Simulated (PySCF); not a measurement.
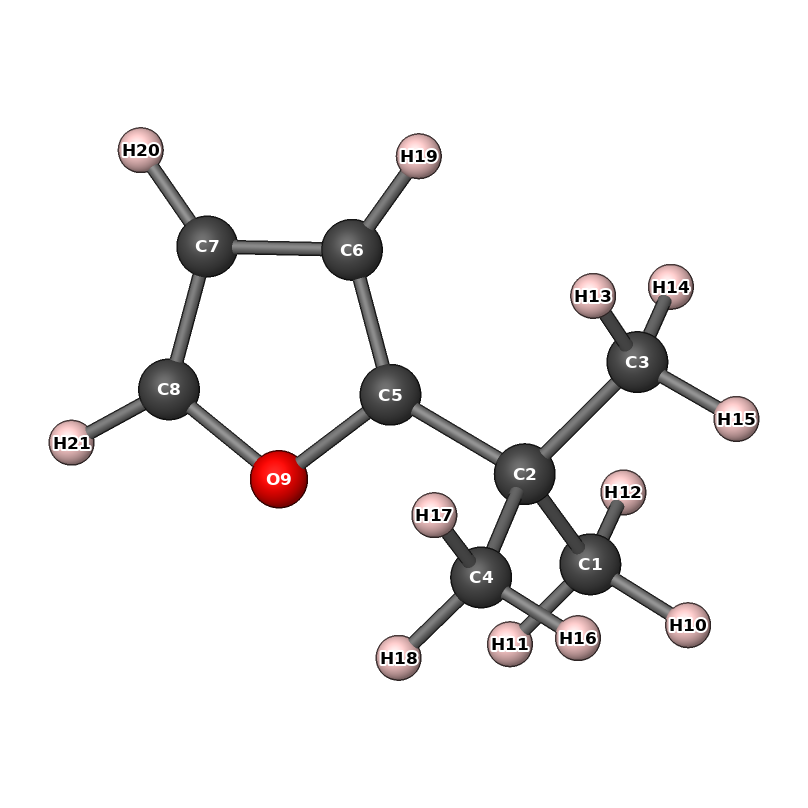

The questions are on IAO charges. Computed geometry: PBE0-D3(BJ)/def2-SVP optimisation. No frequency run is at hand to confirm it as a minimum. Properties computed with PBE0/pcSseg-1 in acetone (IEF-PCM) (PySCF 2.14.0).

Give the IAO charges atom by atom.

```
atom  value (e)
  C1      −0.41
  C2       0.04
  C3      −0.41
  C4      −0.41
  C5       0.16
  C6      −0.25
  C7      −0.23
  C8      −0.01
  O9      −0.25
 H10       0.14
 H11       0.14
 H12       0.14
 H13       0.14
 H14       0.14
 H15       0.14
 H16       0.14
 H17       0.14
 H18       0.14
 H19       0.17
 H20       0.17
 H21       0.18
```

The PBE0/pcSseg-1 NMR shielding run behind this (21 atoms in its input) took 76 s of wall time on one thread (processor not recorded).
